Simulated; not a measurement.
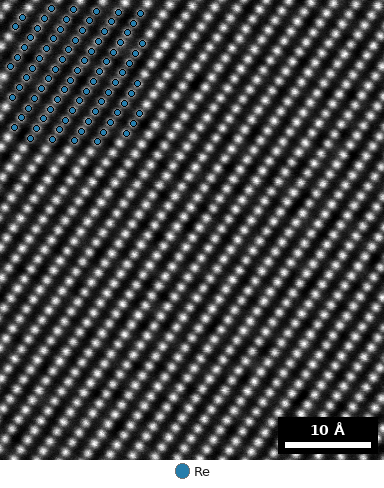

Z-contrast image of Re (P6_3/mmc, No. 194) along [210]. The image is simulated as a sum over atoms of Z^1.8, blurred by a 0.84 Å probe (no channelling). Shot noise, a slight drift and the speckle of an amorphous layer were added. Structure used: a calculation's starting geometry; the starting structure was generated, so it need not be a known form of this composition.

Coloured dots in one corner mark the columns of the model.

Q: Describe what the image shows.

A: The columns repeat on a rectangular net of 1.39 × 2.25 Å (plane group p2mm). All columns are alike (Re). The shortest distance between visible columns is 1.39 Å in projection. Along the beam the structure repeats every 4.83 Å (by the cell; the image doesn't show it).

Timing: the calculation behind this (4 atoms in its input) took 3 s of wall time on 2 threads of Intel Xeon Platinum 8375C (Ice Lake). The host was shared, so the time is rough. The program was a development build.
